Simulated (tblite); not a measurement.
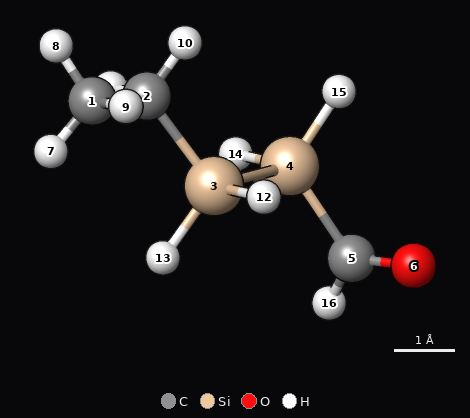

Figure 1. The structure as given in the input (ball-and-stick view, seen at a tilt; atoms are numbered from 1 in the order of the input). Bond lengths as drawn: C–C 1.52 Å, C–H 1.09 to 1.10 Å, C–O 1.21 Å, C–Si 1.87 to 1.89 Å, H–Si 1.48 to 1.50 Å and Si–Si 2.31 Å.

C3H10OSi2: geometry relaxation

The run: geometry relaxation of C3H10OSi2. Method and program: GFN2-xTB geometry optimisation, gas phase (tblite 0.8.0).

**Input file**
```
{"job": {"xc": "GFN2-xTB", "basis": "xTB", "kind": "relax"}, "charge": 0, "multiplicity": 1}
C     -2.787300    -0.408300     0.395900
C     -1.531400     0.390600     0.097000
Si     0.083800    -0.554400     0.360300
Si     1.840600     0.841200    -0.178000
C      3.402100    -0.163400     0.030200
O      3.894200    -0.285200     1.130900
H     -2.874800    -1.282000    -0.255100
H     -3.671600     0.224900     0.228500
H     -2.819700    -0.751100     1.438200
H     -1.523200     1.275000     0.751100
H     -1.572600     0.741500    -0.930500
H      0.146400    -1.029500     1.765500
H      0.084700    -1.738400    -0.528900
H      1.687500     1.289100    -1.584200
H      1.805900     2.067100     0.683900
H      3.827700    -0.608100    -0.875200
```

The first line tells a small driver script what to run in tblite; the rest is the geometry in Å.

Launched with:
```bash
OMP_NUM_THREADS=1 python <driver script> task.json out
```

**Log**
```
step      E/eV     max force
  0    -516.42847    1.441
  1    -516.48272    0.823
  2    -516.51263    0.894
  3    -516.52410    0.310
  4    -516.53008    0.289
  5    -516.53596    0.139
  6    -516.53821    0.149
  7    -516.54383    0.241
  8    -516.54786    0.220
  9    -516.55102    0.135
 10    -516.55272    0.106
 11    -516.55412    0.110
 12    -516.55509    0.100
 13    -516.55567    0.053
 14    -516.55601    0.042
 15    -516.55630    0.060
 16    -516.55662    0.069
 17    -516.55697    0.053
 18    -516.55734    0.059
 19    -516.55773    0.067
 20    -516.55817    0.071
 21    -516.55865    0.069
 22    -516.55910    0.057
 23    -516.55946    0.055
 24    -516.55976    0.054
 25    -516.56011    0.060
 26    -516.56052    0.078
 27    -516.56086    0.064
 28    -516.56104    0.029
 29    -516.56104    0.029
 30    -516.56109    0.020
 31    -516.56120    0.033
 32    -516.56124    0.020
 33    -516.56128    0.031
 34    -516.56133    0.019
 35    -516.56135    0.013
 36    -516.56139    0.020
 37    -516.56142    0.026
 38    -516.56144    0.018
 39    -516.56145    0.012
 40    -516.56147    0.012
 41    -516.56149    0.021
 42    -516.56152    0.021
 43    -516.56155    0.011
 44    -516.56157    0.011
 45    -516.56160    0.015
 46    -516.56162    0.017
 47    -516.56166    0.016
 48    -516.56170    0.019
 49    -516.56174    0.017
 50    -516.56179    0.024
 51    -516.56183    0.019
 52    -516.56185    0.012
 53    -516.56186    0.012
 54    -516.56187    0.012
 55    -516.56189    0.014
 56    -516.56191    0.021
 57    -516.56194    0.021
 58    -516.56196    0.013
 59    -516.56199    0.015
 60    -516.56201    0.013
 61    -516.56204    0.018
 62    -516.56206    0.017
 63    -516.56208    0.012
 64    -516.56210    0.013
 65    -516.56212    0.012
 66    -516.56213    0.009
 67    -516.56214    0.007
 68    -516.56214    0.007
 69    -516.56215    0.011
 70    -516.56216    0.012
 71    -516.56217    0.008
 72    -516.56218    0.004
```

**Trajectory as extended XYZ (Å, eV, eV/Å), 12 frames, from step=0 to step=72**
```
16
Properties=species:S:1:pos:R:3:forces:R:3 step=0 energy=-516.42847
C    -2.7873   -0.4083    0.3959   -0.5380  -0.0030   0.0940
C    -1.5314    0.3906    0.0970   -0.0550   0.1660   0.3470
Si    0.0838   -0.5544    0.3603    0.2470  -0.4950   0.2430
Si    1.8406    0.8412   -0.1780   -1.0750   0.9570  -0.0790
C     3.4021   -0.1634    0.0302    0.0990   0.5880   0.5230
O     3.8942   -0.2852    1.1309    0.2280  -0.3510  -0.3850
H    -2.8748   -1.2820   -0.2551    0.0830   0.1450   0.1260
H    -3.6716    0.2249    0.2285    0.1850  -0.2490   0.0620
H    -2.8197   -0.7511    1.4382    0.1080   0.0960  -0.3230
H    -1.5232    1.2750    0.7511   -0.0310  -0.1040  -0.2500
H    -1.5726    0.7415   -0.9305   -0.0430   0.1420  -0.0880
H     0.1464   -1.0295    1.7655   -0.0710   0.0170  -0.2730
H     0.0847   -1.7384   -0.5289   -0.0740   0.0340   0.1510
H     1.6875    1.2891   -1.5842    0.2650  -0.0340   0.2070
H     1.8059    2.0671    0.6839    0.2660  -0.4790  -0.3350
H     3.8277   -0.6081   -0.8752    0.4060  -0.4300  -0.0210
16
Properties=species:S:1:pos:R:3:forces:R:3 step=6 energy=-516.53821
C    -2.8010   -0.4042    0.3960   -0.0700  -0.0230   0.0210
C    -1.5358    0.3887    0.1055   -0.0730   0.0460   0.0130
Si    0.0790   -0.5797    0.3690   -0.0080  -0.0570   0.0300
Si    1.7829    0.8705   -0.1841    0.0710   0.0860  -0.0070
C     3.4024   -0.1146    0.0334   -0.0040  -0.0740   0.0630
O     3.9160   -0.3101    1.1084   -0.0130   0.0960   0.0640
H    -2.8682   -1.2765   -0.2505    0.0060   0.0130   0.0000
H    -3.6841    0.2134    0.2315   -0.0010  -0.0570   0.0150
H    -2.8124   -0.7485    1.4280   -0.0010   0.0100  -0.0140
H    -1.5274    1.2788    0.7374   -0.0030   0.0250   0.0160
H    -1.5754    0.7497   -0.9229   -0.0020   0.0160  -0.0520
H     0.1388   -1.0426    1.7599   -0.0360  -0.0660  -0.0050
H     0.0743   -1.7528   -0.5164   -0.0540  -0.0850   0.0420
H     1.7214    1.3006   -1.5874    0.1150   0.0490   0.0170
H     1.8400    2.0590    0.6719    0.0960  -0.0260  -0.0620
H     3.8419   -0.6228   -0.8503   -0.0210   0.0470  -0.1400
16
Properties=species:S:1:pos:R:3:forces:R:3 step=13 energy=-516.55567
C    -2.8095   -0.4052    0.3973   -0.0200  -0.0240   0.0090
C    -1.5468    0.3947    0.1052   -0.0430   0.0050   0.0060
Si    0.0687   -0.5856    0.3682   -0.0530   0.0010   0.0070
Si    1.7819    0.8715   -0.1884    0.0410   0.0060   0.0100
C     3.3967   -0.1155    0.0367    0.0040   0.0180  -0.0410
O     3.9226   -0.2855    1.1092    0.0230  -0.0090  -0.0050
H    -2.8664   -1.2766   -0.2506    0.0010  -0.0130   0.0050
H    -3.7064    0.1933    0.2376    0.0460   0.0080  -0.0040
H    -2.8141   -0.7496    1.4290    0.0050  -0.0070  -0.0030
H    -1.5366    1.2863    0.7368   -0.0070  -0.0120   0.0000
H    -1.5837    0.7547   -0.9253   -0.0160  -0.0010  -0.0030
H     0.1168   -1.0770    1.7531   -0.0090   0.0240  -0.0130
H     0.0418   -1.7878   -0.4842   -0.0200   0.0190   0.0010
H     1.7913    1.3295   -1.5844    0.0190  -0.0020  -0.0100
H     1.9000    2.0639    0.6527    0.0070  -0.0040   0.0120
H     3.8361   -0.6021   -0.8635    0.0230  -0.0090   0.0300
16
Properties=species:S:1:pos:R:3:forces:R:3 step=19 energy=-516.55773
C    -2.8126   -0.4134    0.3993   -0.0010   0.0210  -0.0030
C    -1.5574    0.3952    0.1041    0.0310   0.0030   0.0060
Si    0.0600   -0.5762    0.3648    0.0500  -0.0110  -0.0020
Si    1.7897    0.8714   -0.1877    0.0120  -0.0280   0.0010
C     3.4064   -0.1155    0.0328   -0.0060  -0.0010  -0.0210
O     3.9323   -0.2808    1.1059    0.0330  -0.0100   0.0090
H    -2.8683   -1.2856   -0.2485   -0.0080   0.0150   0.0140
H    -3.7011    0.1944    0.2366   -0.0480  -0.0450   0.0130
H    -2.8152   -0.7562    1.4317   -0.0070   0.0040  -0.0190
H    -1.5474    1.2841    0.7391   -0.0310   0.0020  -0.0160
H    -1.5985    0.7549   -0.9265   -0.0230   0.0100   0.0100
H     0.1068   -1.0685    1.7488   -0.0040   0.0280   0.0080
H     0.0241   -1.7824   -0.4800   -0.0050   0.0100  -0.0200
H     1.8117    1.3312   -1.5830    0.0000   0.0030  -0.0120
H     1.9127    2.0615    0.6565    0.0030  -0.0090   0.0090
H     3.8492   -0.6050   -0.8644    0.0030   0.0080   0.0240
16
Properties=species:S:1:pos:R:3:forces:R:3 step=26 energy=-516.56052
C    -2.8201   -0.4210    0.4016   -0.0090  -0.0050   0.0010
C    -1.5723    0.3988    0.1029    0.0010   0.0170  -0.0080
Si    0.0556   -0.5622    0.3574    0.0040   0.0290  -0.0150
Si    1.8106    0.8637   -0.1899   -0.0700  -0.0350   0.0040
C     3.4282   -0.1199    0.0320    0.0250  -0.0110   0.0190
O     3.9629   -0.2779    1.1021    0.0030   0.0020   0.0200
H    -2.8723   -1.2934   -0.2443    0.0170  -0.0260  -0.0120
H    -3.7194    0.1706    0.2429   -0.0320   0.0170  -0.0020
H    -2.8185   -0.7628    1.4331    0.0120  -0.0160   0.0250
H    -1.5746    1.2871    0.7372    0.0030   0.0190   0.0130
H    -1.6260    0.7612   -0.9254    0.0040   0.0040  -0.0190
H     0.0940   -1.0367    1.7482    0.0120   0.0020  -0.0040
H     0.0000   -1.7675   -0.4885    0.0180   0.0090   0.0030
H     1.8398    1.3322   -1.5828    0.0010  -0.0040  -0.0010
H     1.9321    2.0451    0.6655    0.0070   0.0100   0.0110
H     3.8723   -0.6082   -0.8626    0.0040  -0.0130  -0.0350
16
Properties=species:S:1:pos:R:3:forces:R:3 step=32 energy=-516.56124
C    -2.8232   -0.4229    0.4023    0.0050  -0.0020   0.0000
C    -1.5779    0.4026    0.1018   -0.0110   0.0030  -0.0020
Si    0.0519   -0.5561    0.3547   -0.0180   0.0080   0.0000
Si    1.8107    0.8581   -0.1887    0.0110   0.0160  -0.0020
C     3.4336   -0.1229    0.0329   -0.0010  -0.0040   0.0130
O     3.9708   -0.2772    1.1024   -0.0090   0.0010  -0.0150
H    -2.8699   -1.2968   -0.2434    0.0060   0.0030  -0.0010
H    -3.7270    0.1645    0.2450    0.0080  -0.0080   0.0020
H    -2.8170   -0.7660    1.4343    0.0050   0.0020  -0.0010
H    -1.5807    1.2906    0.7374   -0.0040   0.0050  -0.0060
H    -1.6321    0.7638   -0.9274   -0.0060   0.0050   0.0020
H     0.0941   -1.0281    1.7459    0.0050  -0.0050   0.0030
H    -0.0008   -1.7616   -0.4901    0.0100  -0.0020  -0.0020
H     1.8455    1.3304   -1.5813   -0.0010  -0.0120   0.0130
H     1.9370    2.0401    0.6679    0.0020  -0.0090  -0.0040
H     3.8777   -0.6096   -0.8641   -0.0020  -0.0020  -0.0010
16
Properties=species:S:1:pos:R:3:forces:R:3 step=39 energy=-516.56145
C    -2.8218   -0.4238    0.4026    0.0010   0.0040  -0.0020
C    -1.5800    0.4057    0.1006    0.0010   0.0000   0.0000
Si    0.0496   -0.5533    0.3549    0.0030   0.0020   0.0000
Si    1.8103    0.8583   -0.1867    0.0040   0.0110  -0.0040
C     3.4316   -0.1244    0.0329   -0.0010  -0.0020   0.0040
O     3.9693   -0.2783    1.1020    0.0030  -0.0050   0.0000
H    -2.8659   -1.2971   -0.2442    0.0030   0.0000   0.0070
H    -3.7271    0.1609    0.2461   -0.0070  -0.0050   0.0020
H    -2.8132   -0.7663    1.4348    0.0030  -0.0040  -0.0060
H    -1.5844    1.2947    0.7349   -0.0020  -0.0020   0.0010
H    -1.6365    0.7670   -0.9285    0.0020  -0.0040   0.0000
H     0.0960   -1.0294    1.7449   -0.0060   0.0040   0.0000
H     0.0050   -1.7597   -0.4897   -0.0020   0.0050  -0.0020
H     1.8450    1.3260   -1.5798   -0.0020   0.0010   0.0000
H     1.9394    2.0397    0.6692    0.0030  -0.0010  -0.0010
H     3.8752   -0.6110   -0.8646   -0.0030  -0.0030   0.0010
16
Properties=species:S:1:pos:R:3:forces:R:3 step=45 energy=-516.56160
C    -2.8207   -0.4248    0.4026    0.0020  -0.0090   0.0020
C    -1.5816    0.4083    0.0996    0.0000  -0.0020  -0.0010
Si    0.0499   -0.5480    0.3548   -0.0020  -0.0040   0.0020
Si    1.8125    0.8616   -0.1861   -0.0050  -0.0020   0.0050
C     3.4303   -0.1267    0.0346   -0.0050   0.0000  -0.0140
O     3.9695   -0.2834    1.1022    0.0020  -0.0020   0.0130
H    -2.8609   -1.2986   -0.2431   -0.0010  -0.0080  -0.0050
H    -3.7304    0.1538    0.2486    0.0080   0.0050  -0.0020
H    -2.8080   -0.7682    1.4342   -0.0010  -0.0030   0.0090
H    -1.5883    1.2975    0.7334    0.0000   0.0030  -0.0010
H    -1.6383    0.7675   -0.9300   -0.0010   0.0020  -0.0010
H     0.0927   -1.0272    1.7440   -0.0030   0.0070  -0.0020
H     0.0079   -1.7537   -0.4913   -0.0040   0.0070  -0.0010
H     1.8438    1.3243   -1.5809    0.0050   0.0070   0.0040
H     1.9444    2.0415    0.6708    0.0030   0.0080  -0.0030
H     3.8696   -0.6149   -0.8638    0.0020  -0.0080  -0.0050
16
Properties=species:S:1:pos:R:3:forces:R:3 step=52 energy=-516.56185
C    -2.8166   -0.4311    0.4040   -0.0030   0.0010   0.0000
C    -1.5844    0.4111    0.0976   -0.0040   0.0010   0.0000
Si    0.0498   -0.5382    0.3549    0.0000   0.0040  -0.0010
Si    1.8156    0.8678   -0.1824    0.0100  -0.0060  -0.0010
C     3.4271   -0.1330    0.0350   -0.0010  -0.0040   0.0010
O     3.9670   -0.2929    1.1022   -0.0040   0.0020  -0.0040
H    -2.8532   -1.3057   -0.2415    0.0020   0.0020  -0.0010
H    -3.7295    0.1426    0.2516   -0.0030  -0.0010  -0.0010
H    -2.7996   -0.7744    1.4358    0.0000   0.0030  -0.0010
H    -1.5968    1.3019    0.7291   -0.0010  -0.0030   0.0030
H    -1.6439    0.7684   -0.9325   -0.0050  -0.0040  -0.0020
H     0.0842   -1.0179    1.7436    0.0060  -0.0010   0.0050
H     0.0092   -1.7395   -0.4967    0.0010  -0.0070   0.0000
H     1.8467    1.3276   -1.5777    0.0060   0.0090  -0.0040
H     1.9565    2.0500    0.6696    0.0030   0.0020   0.0020
H     3.8603   -0.6279   -0.8632   -0.0060   0.0020   0.0040
16
Properties=species:S:1:pos:R:3:forces:R:3 step=58 energy=-516.56196
C    -2.8160   -0.4338    0.4044    0.0000   0.0010   0.0000
C    -1.5869    0.4122    0.0966    0.0000  -0.0020   0.0010
Si    0.0500   -0.5335    0.3546   -0.0020   0.0060  -0.0040
Si    1.8186    0.8710   -0.1823   -0.0110   0.0060  -0.0030
C     3.4245   -0.1371    0.0353    0.0010   0.0050   0.0050
O     3.9648   -0.2968    1.1023   -0.0010  -0.0040  -0.0100
H    -2.8490   -1.3081   -0.2416   -0.0050  -0.0010   0.0070
H    -3.7312    0.1366    0.2524    0.0010  -0.0030   0.0000
H    -2.7962   -0.7757    1.4367   -0.0060  -0.0040  -0.0040
H    -1.6021    1.3028    0.7284    0.0020   0.0000  -0.0070
H    -1.6500    0.7671   -0.9342    0.0060   0.0040   0.0060
H     0.0847   -1.0133    1.7441    0.0060   0.0040  -0.0080
H     0.0104   -1.7356   -0.4970    0.0020   0.0010   0.0070
H     1.8531    1.3352   -1.5767    0.0040   0.0000   0.0020
H     1.9643    2.0534    0.6693    0.0000  -0.0060   0.0030
H     3.8535   -0.6353   -0.8629    0.0020  -0.0050   0.0050
16
Properties=species:S:1:pos:R:3:forces:R:3 step=65 energy=-516.56212
C    -2.8161   -0.4380    0.4051    0.0010   0.0000  -0.0010
C    -1.5907    0.4132    0.0955    0.0020  -0.0010  -0.0010
Si    0.0503   -0.5253    0.3521    0.0020  -0.0040   0.0000
Si    1.8211    0.8770   -0.1835   -0.0040   0.0090  -0.0020
C     3.4200   -0.1417    0.0350    0.0040  -0.0030   0.0030
O     3.9613   -0.3027    1.1012   -0.0010   0.0010   0.0060
H    -2.8462   -1.3135   -0.2392    0.0000  -0.0010  -0.0010
H    -3.7340    0.1278    0.2531    0.0010   0.0020  -0.0010
H    -2.7951   -0.7795    1.4374    0.0010   0.0020   0.0000
H    -1.6083    1.3049    0.7255   -0.0020  -0.0020   0.0030
H    -1.6551    0.7677   -0.9352   -0.0020  -0.0010  -0.0010
H     0.0898   -1.0043    1.7415    0.0030   0.0060   0.0010
H     0.0135   -1.7311   -0.4942    0.0010   0.0020  -0.0020
H     1.8639    1.3463   -1.5760   -0.0020  -0.0030   0.0020
H     1.9743    2.0553    0.6724   -0.0040  -0.0040   0.0040
H     3.8437   -0.6472   -0.8611    0.0010  -0.0050  -0.0110
16
Properties=species:S:1:pos:R:3:forces:R:3 step=72 energy=-516.56218
C    -2.8158   -0.4395    0.4050    0.0000  -0.0010   0.0000
C    -1.5915    0.4129    0.0948    0.0010   0.0010  -0.0010
Si    0.0513   -0.5224    0.3509    0.0010  -0.0010   0.0010
Si    1.8222    0.8801   -0.1840    0.0010  -0.0010   0.0000
C     3.4184   -0.1438    0.0343   -0.0030  -0.0010  -0.0010
O     3.9590   -0.3050    1.1009    0.0020  -0.0010   0.0000
H    -2.8454   -1.3158   -0.2383    0.0010  -0.0020  -0.0010
H    -3.7342    0.1255    0.2524   -0.0010   0.0010  -0.0010
H    -2.7944   -0.7796    1.4377    0.0000  -0.0010   0.0020
H    -1.6112    1.3041    0.7253    0.0030   0.0020   0.0010
H    -1.6572    0.7673   -0.9358    0.0000   0.0000  -0.0020
H     0.0941   -0.9969    1.7417    0.0000   0.0010   0.0000
H     0.0159   -1.7287   -0.4946    0.0010   0.0010   0.0010
H     1.8665    1.3497   -1.5760   -0.0020   0.0030   0.0020
H     1.9753    2.0546    0.6769   -0.0010  -0.0020  -0.0020
H     3.8394   -0.6534   -0.8615   -0.0020   0.0010   0.0010
```

**Results in brief**

```csv
quantity,value
outcome,converged
total energy,−516.5622 eV
hardware,"1 CPU thread, shared host"
peak memory,0.18 GiB
```

Time and hardware: the GFN2-xTB geometry optimisation behind this (16 atoms in its input) needed 0.45 s of wall time on one thread of Arm Neoverse V1. The machine was shared with other jobs.
